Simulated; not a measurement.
# Minibands of CdI2/GeI2 superlattices, part 3 of 4

Aim: gap, minibands and decay constants of CdI2/GeI2 superlattices of several periods. The crystals are CdI2 1T layers and GeI2 1T layers, on a common net of side 4.25 Å (-0.7 % and +0.0 % against typed lattice constants near PBE's). Layer spacings come from each crystal relaxed along the normal on that net, and the joins take the mean spacing. The stacks are then relaxed. The first steps treat the bulk crystals alone.

PBE+D3(BJ) DFT, plane waves, PAW files (the session's first sound run).

So far, gap on path (eV): step 3 (band edges, strain -0.007, crystal CdI2 1T layers) 2.29; step 5 (band edges, strain 0, crystal GeI2 1T layers) 1.89.

## (7) Band edges of the superlattice, atomic layers of each crystal 3×12

This step: PBE DFT, plane waves, PAW files.

The band edges of this cell are searched, off the mesh as well. The next step's energy window follows from its gap.

input.yaml reads:

```yaml
crystal:
  lattice:
    - [4.25, 0.0, 0.0]
    - [-2.125, 3.6806079661, 0.0]
    - [0.0, 0.0, 34.0247727073]
  atoms:
    - { symbol: I, position: [0.3333333333, 0.6666666667, 0.0] }
    - { symbol: Cd, position: [0.0, 0.0, 0.0507500413] }
    - { symbol: I, position: [0.6666666667, 0.3333333333, 0.1015000827] }
    - { symbol: I, position: [0.3333333333, 0.6666666667, 0.1998234793] }
    - { symbol: Ge, position: [0.0, 0.0, 0.2509190597] }
    - { symbol: I, position: [0.6666666667, 0.3333333333, 0.3020146401] }
    - { symbol: I, position: [0.3333333333, 0.6666666667, 0.3997108004] }
    - { symbol: Ge, position: [0.0, 0.0, 0.4508063808] }
    - { symbol: I, position: [0.6666666667, 0.3333333333, 0.5019019612] }
    - { symbol: I, position: [0.3333333333, 0.6666666667, 0.5995981215] }
    - { symbol: Ge, position: [0.0, 0.0, 0.6506937019] }
    - { symbol: I, position: [0.6666666667, 0.3333333333, 0.7017892823] }
    - { symbol: I, position: [0.3333333333, 0.6666666667, 0.7994854426] }
    - { symbol: Ge, position: [0.0, 0.0, 0.850581023] }
    - { symbol: I, position: [0.6666666667, 0.3333333333, 0.9016766034] }
kpoints:
  mp_grid: { grid: [8, 8, 2] }
  band_path: { path: [VBM, CBM], npoints: 24 }
scf:
  occupations: { method: fixed }
  max_iter: 120
hamiltonian:
  xc: pbe
output:
  eigenvalues: true
  write_potential: true
  write_density: true
  volumetric_format: npy
  elf: true
```

Command:

```console
$ dft run input.yaml --threads 4 --pin off --max-ram 10240MiB --backend cpu --events-out ev --progress --plain --runs-dir out
```

Numbers of over 12 decimals in the logs are rounded to 6 here.

The program printed:

```text
[...]
Crystal: 15 atoms, lattice volume = 532.235 Å³
Basis set: ecut = 420 eV, 10379 PW (Γ)
Bands: 148, of which v1, the nominal top of the filled ones, is band 123 counted from 1 (122 counted from 0)
Symmetry: 12 space group operations
[...]
k-points: 20 of 128
[...]
SCF iter   1: F=—  HF=-100569.181578 eV  |F-HF|=—  |Δ(HF+E_count)|=         —  Δρ=7.43e-4  dr2=1.03e-2  ethr=1.77e-3  ⟨swp⟩=5.0  Hψ=9116  notcnv=0  defer=440
[...]
SCF iter   8: F=-100569.182683 eV  HF=-100569.182683 eV  |F-HF|=3.93e-8  |Δ(HF+E_count)|=   3.42e-7  Δρ=3.10e-6  dr2=6.13e-8  ethr=4.07e-11  ⟨swp⟩=14.1  Hψ=16555  notcnv=0
SCF 1 converged in 8 iterations: F = -100569.182683 eV  dr2 = 6.13e-8
[...]
SCF converged after 8 iterations
Free energy (F): -100569.182683 eV
[...]
Internal energy: -100569.182683 eV  (E = F + TS)
E sigma→0 (E₀):  -100569.182683 eV
Fermi energy:    5.949361 eV
[...]
--- Band table (eV; the first three rows and the last of 20) ---
  k-point 0: bands = [... 119 lower, 5.3991, 5.5855, 5.6929, 5.9093, 7.8688, 7.9640, 7.9985, 8.1145, ... 21 higher]
  k-point 1: bands = [... 119 lower, 5.3991, 5.4071, 5.7838, 5.8837, 7.8957, 7.9060, 8.0473, 8.0966, ... 21 higher]
  k-point 2: bands = [... 119 lower, 5.7503, 5.8215, 5.8920, 5.9421, 8.2122, 8.3111, 8.3569, 8.5057, ... 21 higher]
  k-point 19: bands = [... 119 lower, 5.3285, 5.4553, 5.6407, 5.7376, 8.4172, 9.0264, 9.1352, 9.2204, ... 21 higher]
```

Elapsed: 7.8 min, on 4 threads of Arm Neoverse N1, shared host; peak memory 2.9 GiB.

Numbers from this step:

- free energy: -100569.1827 eV
- gap on the k-mesh: 1.919 eV
- gap on path: 1.917 eV, by band count; negative where bands overlap
- edge places on path: 0, 0.2761 1/A along the path

Electronic bands along the path, in eV, zero at the Fermi level (highest filled level under fixed occupations); v1 is the highest filled band, c1 the lowest empty one:

```
point     v4     v3     v2     v1    c1    c2    c3    c4
  VBM  -0.21  -0.15  -0.07   0.00  2.32  2.37  2.56  2.66
  CBM  -0.55  -0.36  -0.26  -0.04  1.92  2.01  2.05  2.17
```

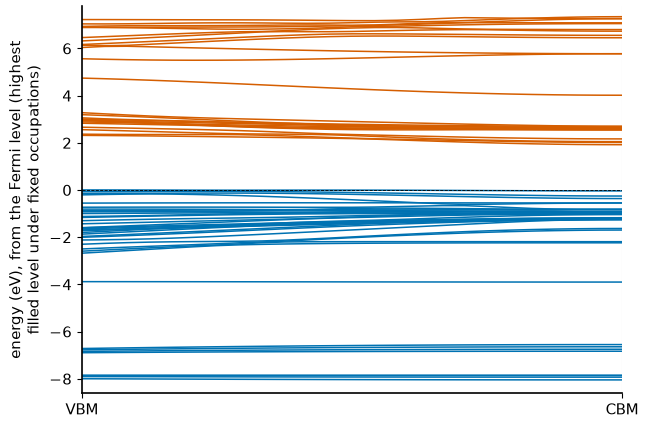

Electronic bands along the path; lines of filled and empty bands in two colours.

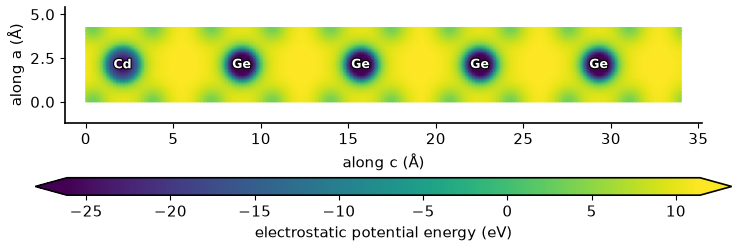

Electrostatic potential energy in the ca plane at fractional y = 0.000, with atoms of Cd and Ge within 0.2 Å of it. With pseudopotentials it is smooth inside the atoms' cores, unlike the true potential. The map starts off the cell's origin, so that atoms lie inside it.

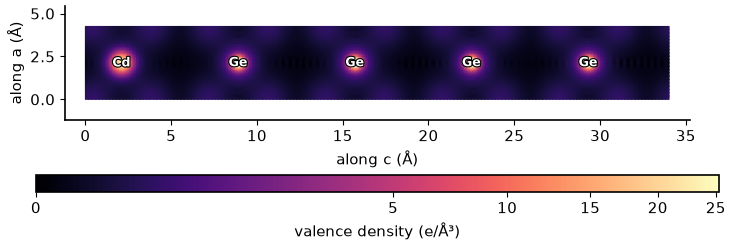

Valence density in the ca plane at fractional y = 0.000, with atoms of Cd and Ge within 0.2 Å of it. It is the smooth field of the valence electrons, not physical close to the nuclei. The map starts off the cell's origin, so that atoms lie inside it. The colour scale is stretched toward low values.

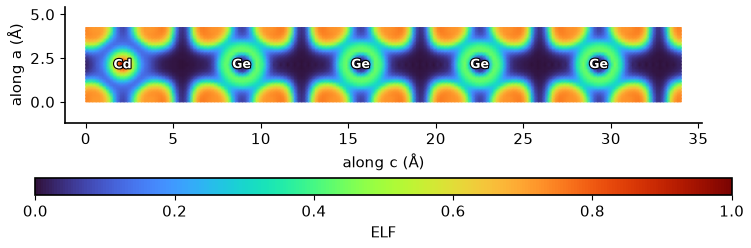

ELF in the ca plane at fractional y = 0.000, with atoms of Cd and Ge within 0.2 Å of it. It is the smooth field of the valence electrons, not physical close to the nuclei. The map starts off the cell's origin, so that atoms lie inside it.

The searched edges give 1.92 eV, against 1.92 eV on the mesh.

## (8) Minibands and complex bands along the stacking, atomic layers of each crystal 3×12, gap between the searched band edges 1.91714 eV

This step: PBE DFT, plane waves, PAW files; complex bands by layer matching along the plane's normal.

The whole cell is now the period, so open channels are minibands and Im kz is the decay through the stack.

input.yaml: that of step 7 with these lines changed.

```diff
@@ -23,3 +23,2 @@
   mp_grid: { grid: [8, 8, 2] }
-  band_path: { path: [VBM, CBM], npoints: 24 }
 scf:
@@ -31,5 +30,6 @@
   eigenvalues: true
-  write_potential: true
-  write_density: true
-  volumetric_format: npy
-  elf: true
+  transmission:
+    leads: [[0, 0]]
+    kpoints: [[0.0, 0.0], [0.1615, -0.1615]]
+    e_range: [-1.5, 3.42]
+    de: 0.07
```

The program printed:

```text
[...]
Crystal: 15 atoms, lattice volume = 532.235 Å³
Basis set: ecut = 420 eV, 10379 PW (Γ)
Bands: 148, of which v1, the nominal top of the filled ones, is band 123 counted from 1 (122 counted from 0)
Symmetry: 12 space group operations
[...]
k-points: 20 of 128
[...]
SCF iter   1: F=—  HF=-100569.181578 eV  |F-HF|=—  |Δ(HF+E_count)|=         —  Δρ=7.43e-4  dr2=1.03e-2  ethr=1.77e-3  ⟨swp⟩=5.0  Hψ=9116  notcnv=0  defer=440
[...]
SCF iter   8: F=-100569.182683 eV  HF=-100569.182683 eV  |F-HF|=3.93e-8  |Δ(HF+E_count)|=   3.42e-7  Δρ=3.10e-6  dr2=6.13e-8  ethr=4.07e-11  ⟨swp⟩=14.1  Hψ=16555  notcnv=0
SCF 1 converged in 8 iterations: F = -100569.182683 eV  dr2 = 6.13e-8
[...]
transmission: 42 of 84 steps passed
transmission: 84 of 84 steps passed
SCF converged after 8 iterations
Free energy (F): -100569.182683 eV
[...]
Internal energy: -100569.182683 eV  (E = F + TS)
E sigma→0 (E₀):  -100569.182683 eV
Fermi energy:    5.949361 eV
[...]
--- Band table (eV; the first three rows and the last of 20) ---
  k-point 0: bands = [... 119 lower, 5.3991, 5.5855, 5.6929, 5.9093, 7.8688, 7.9640, 7.9985, 8.1145, ... 21 higher]
  k-point 1: bands = [... 119 lower, 5.3991, 5.4071, 5.7838, 5.8837, 7.8957, 7.9060, 8.0473, 8.0966, ... 21 higher]
  k-point 2: bands = [... 119 lower, 5.7503, 5.8215, 5.8920, 5.9421, 8.2122, 8.3111, 8.3569, 8.5057, ... 21 higher]
  k-point 19: bands = [... 119 lower, 5.3285, 5.4553, 5.6407, 5.7376, 8.4172, 9.0264, 9.1352, 9.2204, ... 21 higher]
--- Transmission ---
  basis      : 139 plane waves across, 42 finite elements along
  points     : 2, as listed
  energies   : 71 from -1.500000 to 3.400000 eV about the Fermi level, 0.070000 eV apart; the leads are filled to 0.959713 eV, and channels, transmission and decay are at 0.950000 eV
  crystal 0  : I10Cd1Ge4, at the sites [0, 0], period 34.0248 Å: whole cells are its period
    offset         : up to 0.0000 Å between an atom of the period and one for which it stands
    channels       : 0.000000e0 a spin
    conductance    : none, the energies end too early or step too widely for 300 K: set another output.transmission.e_range or a lower de, or, where they end at an eighth of basis.ecutwfc, a higher one
    slowest decay  : 0.2873 /Å at (0.0000, 0.0000)
```

Run time: 90 s. Hardware: 4 threads; peak memory 2.4 GiB.

This step gave:

```yaml
decay_constant_at_the_filling_level_zone_centre: 0.2873 Å⁻¹
decay_constant_at_the_filling_level_slowest_listed_point: 0.2873 Å⁻¹
```

Lower lead, k parallel (0, 0); values up to 0.5297 1/Å, a degenerate pair printed once or twice; energies at which all values exceed this have no row. Im kz of the slowest decaying states against energy, zero at the highest filled level on the SCF mesh:

```
energy (eV)  decay 1 (Å⁻¹)  decay 2 (Å⁻¹)
    -1.5000              -              -
    -1.2200         0.0220         0.0979
    -1.0100         0.0525              -
    -0.7300          0.269              -
    -0.5200          0.332              -
    -0.2400          0.470              -
    -0.0300         0.0421          0.512
     0.2500          0.192              -
     0.5300          0.250              -
     0.7400          0.275              -
     1.0200          0.289              -
     1.2300          0.284              -
     1.5100          0.253          0.521
     1.7200          0.198          0.497
     2.0000          0.451              -
     2.2800          0.146          0.375
     2.4900          0.199          0.247
     2.7700          0.229          0.256
     2.9800          0.283          0.361
     3.2600          0.316          0.418
```

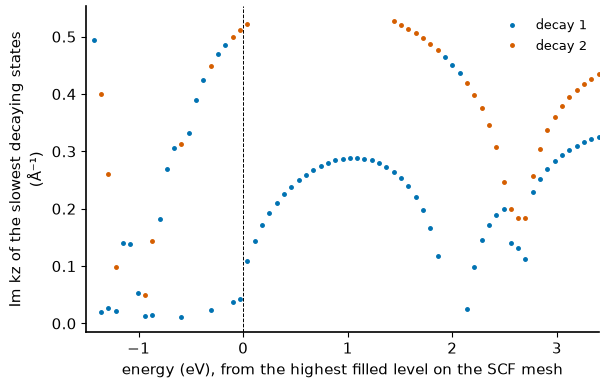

Im kz of the slowest decaying states against energy.

Lower lead, k parallel (0.1615, -0.1615); values up to 0.5297 1/Å, a degenerate pair printed once or twice; energies at which all values exceed this have no row. The Im kz of the slowest decaying states by energy, zero at the highest filled level on the SCF mesh:

```
energy (eV)  decay 1 (Å⁻¹)  decay 2 (Å⁻¹)  decay 3 (Å⁻¹)
     -1.500          0.201          0.210              -
     -1.010         0.0546          0.271              -
     -0.520          0.125          0.233          0.267
     -0.030         0.0921          0.213          0.424
      0.530          0.294          0.318          0.492
      1.020          0.309          0.368          0.509
      1.510          0.274          0.400          0.499
      2.000          0.197          0.393          0.460
      2.490         0.0190          0.343          0.370
      2.980         0.0349          0.128          0.198
```

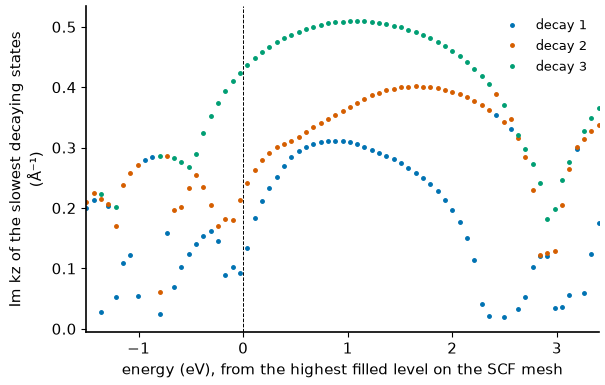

Im kz of the slowest decaying states against energy.

At the listed wavevectors the last open channel is at -0.17 eV and the next at +1.93 eV on the grid. At +0.95 eV, the grid energy nearest the filling level (the middle of the gap on the SCF mesh), the slowest state at the listed wavevectors decays with κ = 0.287 Å⁻¹, its amplitude falling by e over 3.5 Å.

## (9) Relaxation, stack CdI2 6 / GeI2 3, atomic layers of each crystal 6×3

This step: PBE+D3(BJ) DFT, plane waves, PAW files.

System of this step: CdI2 (6) / GeI2 (3). The cell holds 9 atoms: 6 I, 2 Cd and 1 Ge. Its edges and angles: a = 4.250 Å, b = 4.250 Å, c = 20.442 Å, α = 90.0°, β = 90.0°, γ = 120.0°. Regions: 0: CdI2, 6 atoms (4 I and 2 Cd); 1: GeI2, 3 atoms (2 I and 1 Ge). The structure's axis is c.

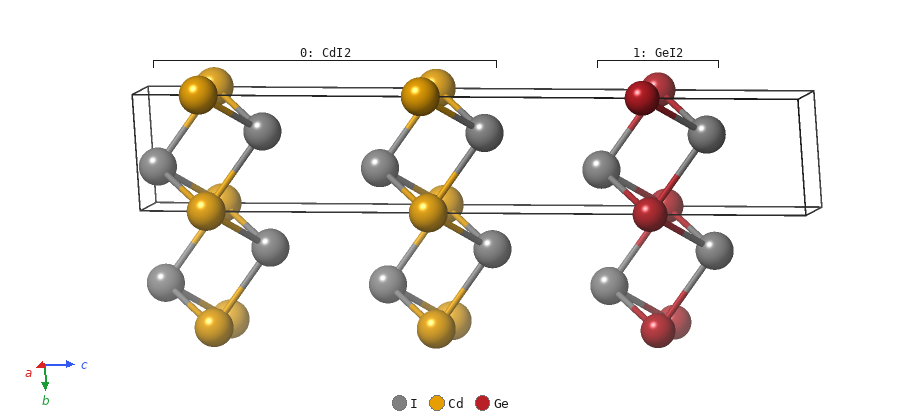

The cell of this step (iodine grey, cadmium orange, germanium red). 1×2×1 cells are drawn. Some periodic images of atoms are drawn too.

The stack is relaxed at a fixed cell, since the spacings at the joins were only estimated. The total length stays as laid.

input.yaml reads:

```yaml
crystal:
  lattice:
    - [4.25, 0.0, 0.0]
    - [-2.125, 3.6806079661, 0.0]
    - [0.0, 0.0, 20.4417007386]
  atoms:
    - { symbol: I, position: [0.3333333333, 0.6666666667, 0.0] }
    - { symbol: Cd, position: [0.0, 0.0, 0.084472356] }
    - { symbol: I, position: [0.6666666667, 0.3333333333, 0.1689447119] }
    - { symbol: I, position: [0.3333333333, 0.6666666667, 0.3336459193] }
    - { symbol: Cd, position: [0.0, 0.0, 0.4181182753] }
    - { symbol: I, position: [0.6666666667, 0.3333333333, 0.5025906312] }
    - { symbol: I, position: [0.3333333333, 0.6666666667, 0.6662478173] }
    - { symbol: Ge, position: [0.0, 0.0, 0.7512953156] }
    - { symbol: I, position: [0.6666666667, 0.3333333333, 0.836342814] }
kpoints:
  mp_grid: { grid: [8, 8, 2] }
scf:
  occupations: { method: fixed }
  max_iter: 120
hamiltonian:
  xc: pbe
  dispersion: d3bj
output:
  eigenvalues: false
  forces: true
relax:
  f_tol: 0.02
  max_steps: 40
```

The program printed:

```text
[...]
Crystal: 9 atoms, lattice volume = 319.761 Å³
Basis set: ecut = 420 eV, 6219 PW (Γ), exchange–correlation on 60×60×288 points (8 copies of the dense FFT grid, shifted against one another)
Bands: 94, of which v1, the nominal top of the filled ones, is band 78 counted from 1 (77 counted from 0)
Symmetry: 12 space group operations
[...]
k-points: 20 of 128
[...]
SCF iter   1: F=—  HF=-65888.683078 eV  |F-HF|=—  |Δ(HF+E_count)|=         —  Δρ=6.84e-4  dr2=8.72e-3  ethr=1.77e-3  ⟨swp⟩=5.0  Hψ=5518  notcnv=0  defer=264
[...]
SCF iter   6: F=-65888.683225 eV  HF=-65888.683225 eV  |F-HF|=5.08e-7  |Δ(HF+E_count)|=   1.99e-6  Δρ=1.22e-5  dr2=7.89e-7  ethr=2.91e-9  ⟨swp⟩=3.0  Hψ=6129  notcnv=0
SCF 1 converged in 6 iterations: F = -65888.683225 eV  dr2 = 7.89e-7
[...]
relax step   1: F+E_penalty+E_count = -65888.68322471 eV  Δ(F+E_penalty+E_count) = +0.000e0 eV  max|allowed force component| = 3.834e-3 eV/Å  Δτ_max = 0.0000 Å  (6 SCF iters, dr2 threshold 1.00e-5 eV, accepted)
[...]
SCF iter   3: F=-65888.683225 eV  HF=-65888.683225 eV  |F-HF|=1.17e-7  |Δ(HF+E_count)|=   1.37e-7  Δρ=3.52e-6  dr2=6.42e-8  ethr=6.41e-11  ⟨swp⟩=4.0  Hψ=5137  notcnv=0
SCF 2 converged in 3 iterations: F = -65888.683225 eV  dr2 = 6.42e-8
relax step   2: F+E_penalty+E_count = -65888.68322540 eV  Δ(F+E_penalty+E_count) = -6.949e-7 eV  max|allowed force component| = 3.904e-3 eV/Å  Δτ_max = 0.0000 Å  (3 SCF iters, accepted)
SCF converged after 3 iterations
Free energy (F): -65888.683225 eV
[...]
Internal energy: -65888.683225 eV  (E = F + TS)
E sigma→0 (E₀):  -65888.683225 eV
Fermi energy:    6.345985 eV
[...]
--- Forces (eV/Å), atoms counted from 1 ---
  atom   1  I     -0.00000000     0.00000000    -0.00242328
  atom   2  Cd     0.00000000     0.00000000     0.00245415
  atom   3  I     -0.00000000    -0.00000000     0.00158647
  atom   4  I      0.00000000     0.00000000    -0.00158647
  atom   5  Cd    -0.00000000    -0.00000000    -0.00245415
  atom   6  I      0.00000000    -0.00000000     0.00242328
  atom   7  I      0.00000000    -0.00000000     0.00390371
  atom   8  Ge     0.00000000    -0.00000000     0.00000000
  atom   9  I      0.00000000     0.00000000    -0.00390371
  max |Σ_I F_I| component: 9.25e-18 eV/Å
--- Relaxed structure (2 steps of the walk, 2 accepted, 0 SCFs on fresh bases) ---
  F+E_penalty+E_count = -65888.68322540 eV   max|allowed force component| = 3.904e-3 eV/Å
  atoms:
    - { symbol: I, position: [0.333333, 0.666667, 2.2222210183109322e-11] }
    - { symbol: Cd, position: [0.0, 0.0, 0.084472] }
    - { symbol: I, position: [0.666667, 0.333333, 0.168945] }
    - { symbol: I, position: [0.333333, 0.666667, 0.333646] }
    - { symbol: Cd, position: [0.0, 0.0, 0.418118] }
    - { symbol: I, position: [0.666667, 0.333333, 0.502591] }
    - { symbol: I, position: [0.333333, 0.666667, 0.666248] }
    - { symbol: Ge, position: [0.0, 0.0, 0.751295] }
    - { symbol: I, position: [0.666667, 0.333333, 0.836343] }
[...]
```

Wall time 16 s (4 threads); peak memory 1.1 GiB; 63 s of CPU time.

Hardly anything moved in the relaxation; the energy changed by under 0.2 meV an atom.

This step gave:

```yaml
free_energy: -65888.6832 eV
fermi_energy: 6.346 eV
```

The largest force component on a free atom ends at 0.0039 eV/Å.

## (10) Band edges of the superlattice, atomic layers of each crystal 6×3

This step: PBE DFT, plane waves, PAW files.

Another period, with its own band edges.

input.yaml: that of step 9 with these lines changed.

```diff
@@ -17,2 +17,3 @@
   mp_grid: { grid: [8, 8, 2] }
+  band_path: { path: [VBM, CBM], npoints: 24 }
 scf:
@@ -22,8 +23,6 @@
   xc: pbe
-  dispersion: d3bj
 output:
-  eigenvalues: false
-  forces: true
-relax:
-  f_tol: 0.02
-  max_steps: 40
+  eigenvalues: true
+  write_potential: true
+  write_density: true
+  volumetric_format: npy
```

The program printed:

```text
[...]
Crystal: 9 atoms, lattice volume = 319.761 Å³
Basis set: ecut = 420 eV, 6219 PW (Γ)
Bands: 94, of which v1, the nominal top of the filled ones, is band 78 counted from 1 (77 counted from 0)
Symmetry: 12 space group operations
[...]
k-points: 20 of 128
[...]
SCF iter   1: F=—  HF=-65885.777864 eV  |F-HF|=—  |Δ(HF+E_count)|=         —  Δρ=6.87e-4  dr2=8.69e-3  ethr=1.77e-3  ⟨swp⟩=5.0  Hψ=5827  notcnv=0  defer=266
[...]
SCF iter   7: F=-65885.777502 eV  HF=-65885.777502 eV  |F-HF|=1.19e-9  |Δ(HF+E_count)|=   2.01e-7  Δρ=4.20e-6  dr2=7.61e-8  ethr=6.41e-11  ⟨swp⟩=12.5  Hψ=10120  notcnv=0
SCF 1 converged in 7 iterations: F = -65885.777502 eV  dr2 = 7.61e-8
[...]
SCF converged after 7 iterations
Free energy (F): -65885.777502 eV
[...]
Internal energy: -65885.777502 eV  (E = F + TS)
E sigma→0 (E₀):  -65885.777502 eV
Fermi energy:    6.346070 eV
[...]
--- Band table (eV; the first three rows and the last of 20) ---
  k-point 0: bands = [... 74 lower, 5.8300, 5.9059, 5.9059, 5.9591, 8.4214, 8.7203, 9.0369, 9.0369, ... 12 higher]
  k-point 1: bands = [... 74 lower, 5.8230, 5.9094, 5.9094, 6.1390, 8.3399, 8.8442, 9.0369, 9.0369, ... 12 higher]
  k-point 2: bands = [... 74 lower, 5.8046, 5.8242, 5.9152, 6.3305, 8.7391, 9.0960, 9.2283, 9.3813, ... 12 higher]
  k-point 19: bands = [... 74 lower, 5.2065, 5.5525, 5.6302, 6.0149, 8.7422, 9.0625, 9.8299, 10.0148, ... 12 higher]
```

Run time: 1.8 min. Hardware: 4 threads; peak memory 1.1 GiB; 7.1 min of CPU time.

Numbers from this step:

```
free energy         : -65885.7775 eV
gap on the k-mesh   : 1.902 eV
gap on path         : 1.880 eV, by band count; negative where bands overlap
edge places on path : 0, 0.6585 1/A along the path
```

The electronic bands at the labelled points (eV, zero at the Fermi level (highest filled level under fixed occupations); # counts the bands kept):

```
point    #26    #27    #28    #29   #30   #31   #32   #33
  VBM  -0.63  -0.57  -0.56   0.02  2.59  2.77  2.92  3.14
  CBM  -0.90  -0.79  -0.70  -0.58  1.90  2.16  2.95  3.54
```

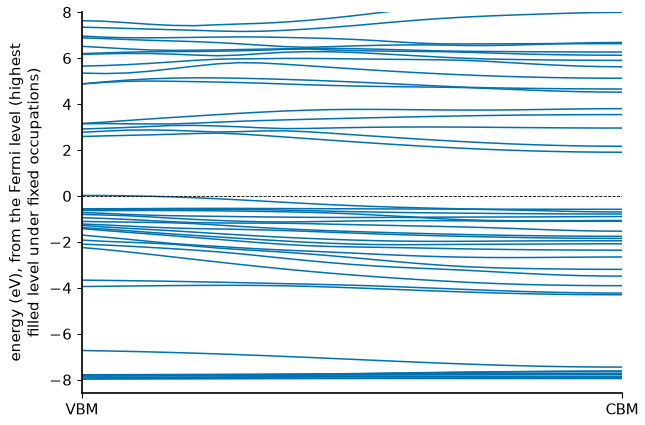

Electronic bands along the path.

The searched edges give 1.88 eV, under the 1.90 eV of the mesh, which misses an edge.

(Part 3 of 4 ends here.)

[Logs are printed without paths, hosts, clocks, repeated set-up lines and the standing remarks that a program may print on its own settings, such as how far it seeks lower states.]

[Hosts, paths, dates, database ids (printed as entryN), source tags and the programs' standing remarks are cut or masked in the printed files.]
